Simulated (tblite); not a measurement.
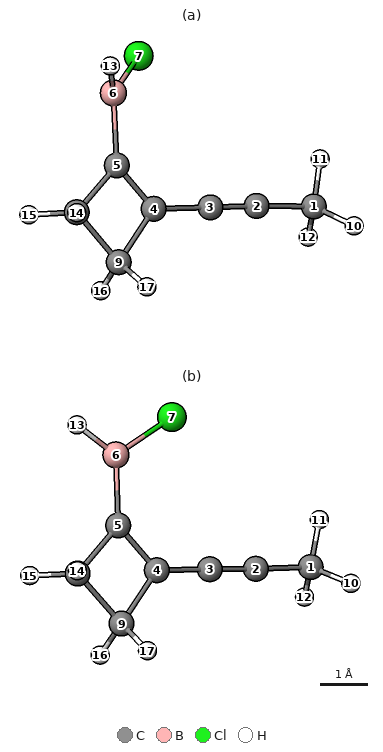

The structure of C$_{7}$H$_{8}$BCl before (top) and after (bottom) a relaxation, at one scale.

A ball-and-stick model, seen at a tilt.

All numbers below come from tblite 0.8.0, GFN2-xTB geometry optimisation, gas phase. 

### Describe what moved and what it gained.

The largest move after the best rigid fit is that of the Cl atom, 0.94 Å. By element the largest moves are Cl 0.94 Å, H 0.92 Å, C 0.09 Å, B 0.07 Å. Some distances before and after: B–Cl 1.844 → 1.711 Å, C–C 1.454 → 1.390 Å, C–C 1.464 → 1.519 Å, C–C 1.314 → 1.368 Å. Among the angles between lasting bonds that change: H–C–H 116.3° → 109.0°, C–C–H 108.7° → 114.7°, H–C–H 114.9° → 109.0°. Among other motions, torsion angles change about B–C by about 45°. Over 81 geometry steps the energy falls by 18.4 kcal/mol. The run took 2.2 s on 1 thread of Intel(R) Xeon(R) Processor @ 2.50GHz (shared host).
